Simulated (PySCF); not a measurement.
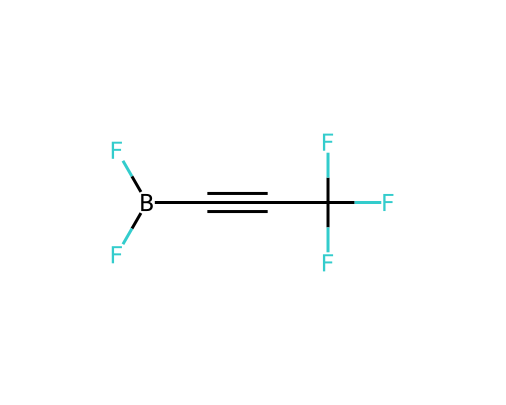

The computed structure is the end point of a GFN2-xTB optimisation. No frequency run is at hand to confirm it as a minimum. Properties computed with B3LYP/def2-SVPD, gas phase (PySCF 2.14.0). Excitations: vertical, linear response.

Predict the main results.

The species is C₃BF₅ (`FB(F)C#CC(F)(F)F`).
- dipole moment: 0.58 D
- HOMO energy (Kohn–Sham orbital): −9.56 eV
- LUMO energy (Kohn–Sham orbital): −2.64 eV
- HOMO–LUMO gap: 6.92 eV
- mean static polarisability: 51.4 bohr³
- lowest vertical singlet excitation: 5.29 eV
- its oscillator strength: 0.000
- brightest of the 8 lowest singlets: 6.01 eV
- its oscillator strength: 0.05

The geometry is semi-empirical. Around B such bond lengths and angles can be off by a tenth of an ångström or more and by several degrees, and values that hang on the shape move with them.

Run time: the TDDFT B3LYP/def2-SVPD run behind this (9 atoms in its input) needed 23 s of wall time on one thread of Arm Neoverse V2, with a peak memory of 0.76 GiB. The host was shared, so the time is rough.
